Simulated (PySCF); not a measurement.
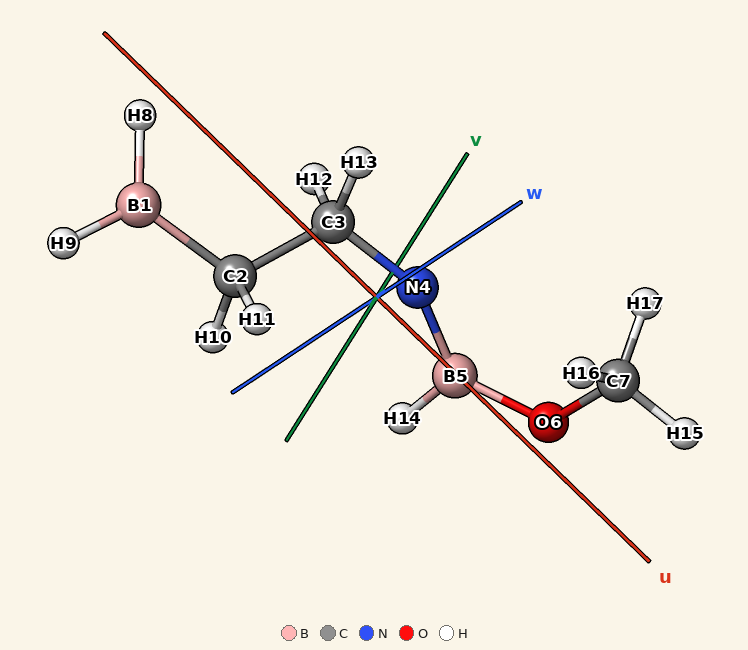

The lines u, v and w are the principal axes of the g tensor. State: neutral, doublet. The computed structure is the end point of a GFN2-xTB optimisation. No frequency run is at hand to confirm it as a minimum. Level of theory: UKS B3LYP, pcH-1 on B C H N O, non-relativistic, mean-field spin-orbit, GIAO (PySCF 2.14.0).

Along which axis does g lie farthest from the free-electron value?

Along u (nearly parallel to the C3–N4 bond): the shift is 6318 ppm.

Give the principal values and shifts.

```csv
axis,g,shift (ppm)
u,2.00864,6318
v,2.00401,1693
w,2.00223,−88
```

The geometry is semi-empirical. Around B such bond lengths and angles can be off by a tenth of an ångström or more and by several degrees, and values that hang on the shape move with them.

Timing: the PySCF run behind this (17 atoms in its input) took 65 s of wall time on one thread of Arm Neoverse V1, with a peak memory of 1.1 GiB. The host was shared, so the time is rough.
